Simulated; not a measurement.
# Ionic liquid ethylammonium acetate at 300 K: density of states

Ionic liquid ethylammonium acetate at 300 K. The cell, 108 atoms, is a snapshot of molecular dynamics with a classical force field. Computed with PBE (a plane-wave cutoff of 420 eV and the Γ point alone). The curves show what each element contributes.

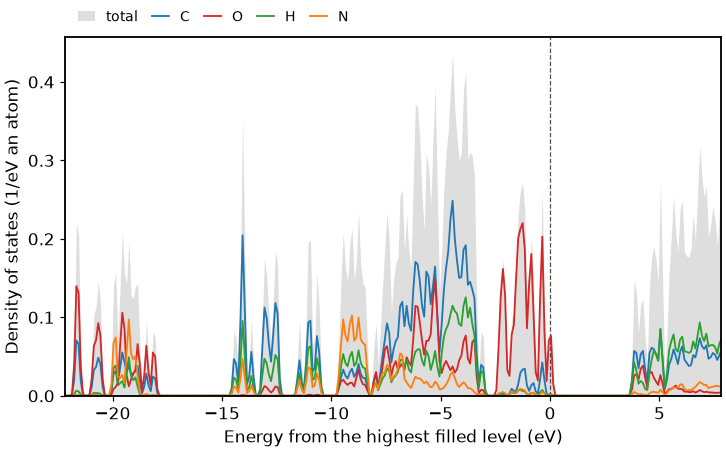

Filled and empty levels are 3.8 eV apart. Only the Γ point was run; other k-points may narrow this a little. The uppermost 1.5 eV of filled states are mostly O p (about 85 %). The coloured curves come from projections on atomic orbitals, which miss part of the empty states. Gaps from PBE are as a rule too small. This cell is one sample of the disorder; single levels at the edges of the gap, and with them its width, differ from sample to sample.

The run (SCF and DOS, PBE+D3(BJ), H11C4NO2, 108 atoms, k-mesh 1×1×1, cutoff 420 eV) took 8.8 s on 4 threads of Arm Neoverse V2, shared host.
